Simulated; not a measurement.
**Single-point calculation, with input and output: YbN**

System: YbN (Fm-3m, 2 atoms in the cell).
Method: DFT PBE+U, scalar-relativistic, plane waves, PAW, Ueff = 6 eV on Yb f, spin-polarised.

It belongs to a series of runs on one base structure; here: coarse mesh, to find the state of the open shells. Figures and captions count atoms from 1; the log counts them from 0 in places.

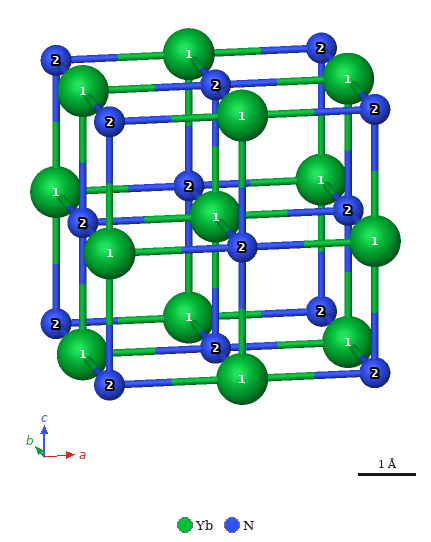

**Figure 1.** The structure (ball-and-stick view of the cell 4 times as large as that of the calculation, set on its symmetry axes, seen slightly off an axis; atoms are numbered from 1 in the order of the input). An atom can appear more than once, as a periodic image. Near neighbours in the periodic cell (some may lie outside the picture): Yb has 6 N at 2.39 Å; N has 6 Yb at 2.39 Å.

Input file
```yaml
crystal:
  lattice:
    - [0.0, 2.3925987267, 2.3925987267]
    - [2.3925987267, 0.0, 2.3925987267]
    - [2.3925987267, 2.3925987267, 0.0]
  atoms:
    - { symbol: Yb, position: [0.5, 0.5, 0.5], spin: 1.0 }
    - { symbol: "N", position: [0.0, 0.0, 0.0] }
basis:
  ecutwfc: 420
  ecutrho_ratio: 4
kpoints:
  mp_grid: { grid: [5, 5, 5] }
hamiltonian:
  xc: pbe
  hubbard: { sites: [{ species: Yb, l: f, u_eff: 6.0 }] }
scf:
  occupations: { method: gaussian, width: 0.05 }
output:
  forces: true
  stress: true
  eigenvalues: true
  populations: true
  hubbard: { sites: [{ species: Yb, l: f }] }
magnetization:
  spin_polarized: true
```

Hardware: 4 threads of Arm Neoverse V1, 24 GiB of memory available, shared host.

Command:
```bash
dft run input.yaml --threads 4 --pin off --max-ram 9216MiB --backend cpu --events-out ev --progress --plain --runs-dir out
```

The program's output
```
Yb: projections on atomic orbitals take those of the free atom [Kr 4d10] 4f14 5s2 5p6 5d0 6s2, of charge +0.00 (hamiltonian.pseudopotentials.projection_atoms); the dataset's partial waves leave at most 1.5e-4 of an orbital's norm unspanned inside its sphere
N: projections on atomic orbitals take those of the free atom [He] 2s2 2p3, of charge +0.00 (hamiltonian.pseudopotentials.projection_atoms); the dataset's partial waves leave at most 9.3e-9 of an orbital's norm unspanned inside its sphere
Engine: dft, aarch64-unknown-linux-gnu
Pseudopotentials: kind: paw
Pseudopotential: Yb, paw, valence charge 24, recommended cutoff 420 eV (normal), Yb.paw
Pseudopotential: N, paw, valence charge 5, recommended cutoff 420 eV (normal), N.paw
Functional definition: PBE
  parameter kappa = 0.804
  parameter beta = 0.06672455060314922
  exchange = pbe_x(kappa = kappa, mu = beta*pi^2/3)
  correlation = pbe_c(beta = beta)
Crystal: 2 atoms, lattice volume = 27.393 Å³
Basis set: ecut = 420 eV, 531 PW (Γ), exchange–correlation on 48×48×48 points (8 copies of the dense FFT grid, shifted against one another)
Bands: 21, of which v1, the nominal top of the filled ones, is band 15 counted from 1 (14 counted from 0)
Symmetry: 48 space group operations
Space group: Fm-3m (ITA 225), of the structure as read, at distance tolerance 3.0e-5 Å
Magnetic group: BNS 225.116 (UNI 1618), of the structure as read, at distance tolerance 3.0e-5 Å
k-points: 10 of 125
Non-local potential: Yb, projectors of the file, l = 0: 3, l = 1: 2, l = 2: 2, l = 3: 3
Non-local potential: N, projectors of the file, l = 0: 2, l = 1: 2, l = 2: 1
PAW form: soft (Blöchl's): semilocal exchange-correlation on the pseudo side does not see the compensation charge
PAW one-centre angular grid: Yb, 590 points (default); XC on 64 Gauss nodes
PAW one-centre angular grid: N, 110 points (default); XC on 64 Gauss nodes
Initial density: superposition of atomic densities (chi_scale 0.1, normalization cell)
Initial wavefunctions: pseudopotential atomic-orbital guess
Functional: x = pbe(κ = 0.804, μ = 0.2195149727645171), c = pbe(β = 0.06672455060314922)
SCF iter   1: F=—  HF=-14183.054252 eV  |F-HF|=—  |Δ(HF+E_count)|=         —  Δρ=1.07e-1 (↑1.05e-1 ↓1.07e-1)  dr2=1.54e1  dr2_m=8.35e-4  M=1.000 μB ∫|m|=1.001 μB  β_m=0.30  ethr=3.10e-3  ⟨swp⟩=5.9  Hψ=2118  notcnv=0
preconditioner: auto → Kerker (q_TF=auto, 2.754 Å⁻¹)  [metal: Δε(μ)=0.006 eV  Ē_g=14.985 eV  σ=0.050 eV  W_gap=0.07  n_scr=14 (ndim 8)  ℏωp=36.9 eV  f_vac=0.000  D(μ)=21.87/eV (n_scr^D=820)]
spin=Collinear: Kerker preconditioning applied to the charge; magnetization (m = ρ↑ − ρ↓) channel mixes plain (no charge-response kernel on spin).
SCF iter   2: F=—  HF=-14181.035923 eV  |F-HF|=—  |Δ(HF+E_count)|=    2.02e0  Δρ=5.47e-2 (↑5.34e-2 ↓5.47e-2)  dr2=4.63e0  dr2_m=5.76e-4  M=1.000 μB ∫|m|=1.000 μB  β_m=0.41  ethr=3.10e-3  ⟨swp⟩=2.8  Hψ=1130  notcnv=0
preconditioner: auto → none  [insulator: Δε(μ)=1.505 eV  Ē_g=16.047 eV  σ=0.050 eV  W_gap=1.00  n_scr=14 (ndim 8)  ℏωp=36.9 eV  f_vac=0.000  D(μ)=0.00/eV (n_scr^D=0)  ε∞_Penn≈6.3]
SCF iter   3: F=—  HF=-14180.590026 eV  |F-HF|=—  |Δ(HF+E_count)|=   4.46e-1  Δρ=3.00e-2 (↑3.00e-2 ↓2.97e-2)  dr2=5.82e-1  dr2_m=3.93e-4  M=1.022 μB ∫|m|=1.040 μB  β_m=0.41  ethr=3.10e-3  ⟨swp⟩=2.5  Hψ=933  notcnv=0
SCF iter   4: F=—  HF=-14180.499894 eV  |F-HF|=—  |Δ(HF+E_count)|=   9.01e-2  Δρ=9.37e-3 (↑9.23e-3 ↓9.37e-3)  dr2=1.05e-1  dr2_m=1.26e-4  M=1.000 μB ∫|m|=1.008 μB  β_m=0.45  ethr=2.01e-3  ⟨swp⟩=3.0  Hψ=957  notcnv=0
SCF iter   5: F=—  HF=-14180.519427 eV  |F-HF|=—  |Δ(HF+E_count)|=   1.95e-2  Δρ=4.47e-3 (↑4.47e-3 ↓4.25e-3)  dr2=1.62e-2  dr2_m=2.05e-5  M=1.000 μB ∫|m|=1.003 μB  β_m=0.66  ethr=3.62e-4  ⟨swp⟩=3.5  Hψ=790  notcnv=0
SCF iter   6: F=—  HF=-14180.526234 eV  |F-HF|=—  |Δ(HF+E_count)|=   6.81e-3  Δρ=1.39e-3 (↑1.35e-3 ↓1.39e-3)  dr2=2.05e-3  dr2_m=8.91e-6  M=1.001 μB ∫|m|=1.001 μB  β_m=0.65  ethr=5.58e-5  ⟨swp⟩=2.0  Hψ=887  notcnv=0
SCF iter   7: F=—  HF=-14180.527989 eV  |F-HF|=—  |Δ(HF+E_count)|=   1.76e-3  Δρ=3.11e-4 (↑1.82e-4 ↓3.11e-4)  dr2=1.76e-5  dr2_m=7.50e-6  M=1.004 μB ∫|m|=1.004 μB  β_m=0.83  ethr=7.08e-6  ⟨swp⟩=2.4  Hψ=694  notcnv=0
SCF iter   8: F=—  HF=-14180.527958 eV  |F-HF|=—  |Δ(HF+E_count)|=   3.16e-5  Δρ=6.39e-5 (↑5.56e-5 ↓6.39e-5)  dr2=1.34e-6  dr2_m=6.13e-7  M=1.004 μB ∫|m|=1.004 μB  β_m=0.91  ethr=6.06e-8  ⟨swp⟩=2.0  Hψ=706  notcnv=0
Symmetry: 12 space group operations
k-points: 19 of 125
Initial density: handed on by an earlier stage of this run
SCF iter   1: F=—  HF=-14180.570894 eV  |F-HF|=—  |Δ(HF+E_count)|=         —  Δρ=2.21e-2 (↑2.29e-4 ↓2.21e-2)  dr2=1.97e-2  dr2_m=3.10e-2  M=1.003 μB ∫|m|=1.015 μB  ethr=3.45e-6  ⟨swp⟩=8.4  Hψ=5571  notcnv=0
iteration 1: the SCF starts in the orbital order of the open f shells that the search before it chose, by its bands or by converging an SCF in each of two, with that order's moments; no other order was found more than 0.2 meV higher (one found slightly lower counts as degenerate)
preconditioner: auto → none  [insulator: Δε(μ)=0.102 eV  Ē_g=16.919 eV  σ=0.050 eV  W_gap=0.85  n_scr=14 (ndim 8)  ℏωp=36.9 eV  f_vac=0.000  D(μ)=0.30/eV (n_scr^D=0)  ε∞_Penn≈5.7]
SCF iter   2: F=—  HF=-14180.579652 eV  |F-HF|=—  |Δ(HF+E_count)|=   8.76e-3  Δρ=3.03e-3 (↑2.51e-3 ↓3.03e-3)  dr2=8.94e-3  dr2_m=7.35e-5  M=1.000 μB ∫|m|=1.018 μB  β_m=0.30  ethr=3.45e-6  ⟨swp⟩=3.2  Hψ=2555  notcnv=0
SCF iter   3: F=—  HF=-14180.576935 eV  |F-HF|=—  |Δ(HF+E_count)|=   2.72e-3  Δρ=1.16e-3 (↑8.97e-4 ↓1.16e-3)  dr2=1.07e-3  dr2_m=3.73e-5  M=1.003 μB ∫|m|=1.018 μB  β_m=0.27  ethr=3.45e-6  ⟨swp⟩=3.0  Hψ=2052  notcnv=0  defer=42
SCF iter   4: F=—  HF=-14180.576667 eV  |F-HF|=—  |Δ(HF+E_count)|=   2.68e-4  Δρ=4.51e-4 (↑4.51e-4 ↓1.32e-4)  dr2=1.38e-5  dr2_m=1.50e-5  M=1.002 μB ∫|m|=1.018 μB  β_m=0.43  ethr=3.45e-6  ⟨swp⟩=2.3  Hψ=1259  notcnv=0  defer=40
SCF iter   5: F=—  HF=-14180.576675 eV  |F-HF|=—  |Δ(HF+E_count)|=   8.03e-6  Δρ=1.86e-4 (↑1.86e-4 ↓1.14e-4)  dr2=8.54e-6  dr2_m=2.77e-6  M=1.002 μB ∫|m|=1.018 μB  β_m=0.43  ethr=4.74e-8  ⟨swp⟩=2.0  Hψ=1284  notcnv=0  defer=40
SCF iter   6: F=—  HF=-14180.576675 eV  |F-HF|=—  |Δ(HF+E_count)|=   3.84e-7  Δρ=4.75e-5 (↑2.06e-5 ↓4.75e-5)  dr2=3.57e-7  dr2_m=2.12e-7  M=1.002 μB ∫|m|=1.018 μB  β_m=0.71  ethr=2.94e-8  ⟨swp⟩=2.0  Hψ=1185  notcnv=0  defer=40
SCF iter   7: F=—  HF=-14180.576676 eV  |F-HF|=—  |Δ(HF+E_count)|=   7.69e-7  Δρ=1.82e-5 (↑1.42e-5 ↓1.82e-5)  dr2=1.76e-7  dr2_m=2.05e-8  M=1.002 μB ∫|m|=1.018 μB  β_m=0.80  ethr=3.45e-10  ⟨swp⟩=9.6  Hψ=4433  notcnv=0
SCF iter   8: F=—  HF=-14180.576676 eV  |F-HF|=—  |Δ(HF+E_count)|=   3.15e-7  Δρ=1.25e-5 (↑5.78e-6 ↓1.25e-5)  dr2=3.74e-8  dr2_m=1.48e-8  M=1.002 μB ∫|m|=1.018 μB  β_m=0.90  ethr=3.45e-10  ⟨swp⟩=5.6  Hψ=3396  notcnv=0
SCF iter   9: F=-14180.576676 eV  HF=-14180.576676 eV  |F-HF|=4.39e-9  |Δ(HF+E_count)|=   2.92e-7  Δρ=6.57e-6 (↑2.10e-6 ↓6.57e-6)  dr2=7.70e-9  dr2_m=4.12e-9  M=1.002 μB ∫|m|=1.018 μB  ethr=1.29e-10  ⟨swp⟩=6.3  Hψ=3832  notcnv=0
SCF 1 converged in 9 iterations: F = -14180.576676 eV  dr2 = 7.70e-9
  greatest PAW one-centre occupation: 0.998 electrons in one spin orbital (limit 2), on the Yb atom at site 0 (counted from 0), in its partial waves of l = 0
SCF converged after 17 iterations (8 of them in the search for the orbital order of the open f shells)
Magnetization: 1.0017 μB (15.0009 up, 13.9991 down)
Absolute magnetization: 1.0161 μB (∫|ρ↑−ρ↓|, with the PAW one-centre terms)
Spin contamination: 0.0004 ħ² per cell (⟨S²⟩ above its minimum at these occupations)
Per-site moments (μB) at R_I (Å): [(0.9736058830911576, 0.9869469747637502), (0.013229446151967519, 0.9869469747637502)]
Free energy (F): -14180.576676 eV
Harris-Foulkes:  -14180.576676 eV  (|F-HF|=4.39e-9)
Internal energy: -14180.576534 eV  (E = F + TS)
E sigma→0 (E₀):  -14180.576605 eV
Entropy (-TS):   -0.000142 eV (-0.071 meV/atom)
Fermi energy:    16.475461 eV
--- Per-component energies (eV) ---
  E_band       = 104.251221
  E_kinetic    = 506.582260
  E_local      = -5250.505994  (includes V_loc(G=0)·N_el)
  E_nonlocal   = 539.926966
  E_hartree    = 2247.622808
  E_xc         = -234.720353
  E_vxc        = -294.603895  (∫ρ·V_xc dr)
  E_hubbard    = 0.205190  (on-site DFT+U / exact-exchange correction)
  E_vhub       = -38.619558  (the Hubbard potential's part of the band-sum identity)
  E_paw        = -7450.242898  (= ΣΔE_a)
  E_vpaw       = 146.222181  (= ΣTr[D̂ρ^β])
  E_aug_tail   = 0.000098  (compensation charges beyond the density's cutoff)
  E_ewald      = -4539.444610
  E_smearing   = -0.000142  (= −TS)
  E_closure    = 0.000000  (closes the sum)
  Σ components = -14180.576676   (vs F -14180.576676, Δ=0.00e0)
--- Forces (eV/Å), atoms counted from 1 ---
  atom   1  Yb     0.00000000     0.00000000     0.00000000
  atom   2  N     -0.00000000     0.00000000    -0.00000000
  max |Σ_I F_I| component: 8.10e-29 eV/Å
--- Stress (GPa, compression-positive) ---
        1.340717       0.588603       0.588603
        0.588603       1.340717      -0.588603
        0.588603      -0.588603       1.340717
  P = ⅓ Tr σ = 1.3407 GPa (13.407 kbar)
--- Band table (eV; the first three rows and the last of 38) ---
  k-point 0 ↑: bands = ["-36.4518", "-7.9535", "-7.9535", "-7.9070", "2.5398", "8.7502", "9.9344", "9.9344", "10.0706", "10.0959", "10.2208", "10.2208", "16.2715", "16.3709", "16.3709", "19.5108", "19.6076", "19.6076", "19.8271", "21.7482", "21.7482"]
  k-point 1 ↑: bands = ["-36.4338", "-8.2796", "-7.9799", "-7.9379", "3.1906", "8.7924", "9.9344", "9.9840", "10.0630", "10.1008", "10.1852", "10.2243", "14.1844", "15.0993", "15.1763", "19.8873", "20.5510", "20.6251", "21.9400", "23.6213", "23.6364"]
  k-point 2 ↑: bands = ["-36.4046", "-8.7623", "-8.0226", "-7.9809", "4.2784", "8.8892", "9.9973", "10.0378", "10.0973", "10.1490", "10.1977", "10.2450", "11.7795", "13.8398", "13.8909", "21.4478", "22.6663", "22.7659", "23.5825", "26.6638", "26.6647"]
  k-point 18 ↓: bands = ["-35.9689", "-8.4004", "-7.9407", "-7.7672", "4.2871", "10.4614", "10.4684", "10.5005", "10.8593", "10.9133", "10.9168", "12.2348", "14.0449", "14.0654", "16.8724", "21.2851", "22.0188", "23.1762", "24.9220", "27.3984", "27.7798"]
Occupation matrices written to [file]
--- Löwdin populations: 2 sites ---
  site symbol       q [e]    m [muB]
     0     Yb     23.3933     0.9677
     1      N      5.5514     0.0279
  spilling = 0.001906 (of n_electrons = 29.000000)
--- Occupation matrices: 1 shell (run DFT+U table (all-electron-ortho-atomic); ε = 6.07e-3) ---
  Yb0 f_4F: site group Oh (m-3m)
  Yb0 f_4F up     Tr n = 6.9828  λ = 0.997 0.997 0.997 0.998 0.998 0.998 0.998  [7× z3 0.14 (T1u 0.43) T1u(0.43)]
  Yb0 f_4F dn     Tr n = 6.0272  λ = 0.040 0.997 0.997 0.998 0.998 0.998 0.998  [z3 0.33 (T1u 0.99) T1u(0.99) | 6× z(x2-y2) 0.17 (T2u 0.50) T2u(0.50)]
  Tr n, λ and their labels are of the run-group-symmetrised matrices; stabiliser: 12 of 96 elements of G0×{1,Θ} (closed), max defect 5.3e-15 at τ = 1.3e-3
```

File populations.tsv
```
# site	symbol	l	j	q_up	q_dn
# orbitals = lowdin
# n_electrons = 29.000000
# spilling = 0.001906
# projection_atom_Yb: [Kr 4d10] 4f14 5s2 5p6 5d0 6s2
# projection_atom_N: [He] 2s2 2p3
0	Yb	0_5S	-	0.956264	0.956560
0	Yb	0_6S	-	0.163452	0.162210
0	Yb	1_5P	-	2.979621	2.979191
0	Yb	2_5D	-	1.094053	1.075031
0	Yb	3_4F	-	6.987120	6.039808
1	N	0_2S	-	0.697192	0.695655
1	N	1_2P	-	2.092459	2.066104
```

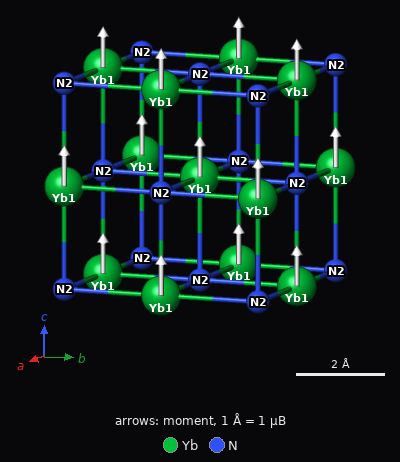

**Figure 2.** Magnetic moments of the sites as white arrows (ball-and-stick view of the cell 4 times as large as that of the calculation, set on its symmetry axes, seen slightly off an axis; atoms are numbered from 1 in the order of the input); small moments hardly show. The run is collinear, so the axis drawn is arbitrary. Site moments: Yb1 (0.97 μB). They are counted near the atoms and needn't add up to the moment of the cell.

Summary

```json
{"quantity": "outcome", "value": "converged"}
{"quantity": "space group (tolerance 0.01 Å)", "value": "Fm-3m (225)"}
{"quantity": "electrons treated", "value": "29"}
{"quantity": "free energy", "value": "−14180.5767 eV"}
{"quantity": "Fermi energy", "value": "16.475 eV"}
{"quantity": "gap on the k-point mesh", "value": "0.13 eV"}
{"quantity": "net moment of the cell", "value": "1.00 μB"}
{"quantity": "integrated absolute moment", "value": "1.02 μB"}
{"quantity": "pressure", "value": "1.34 GPa"}
{"quantity": "largest force (length of the vector)", "value": "under 0.001 eV/Å"}
{"quantity": "wall time", "value": "3.2 s (CPU time 9.6 s)"}
{"quantity": "peak memory", "value": "0.36 GiB"}
```

Notes

DFT+U on an f shell has many self-consistent states, and spin–orbit coupling is left out here.
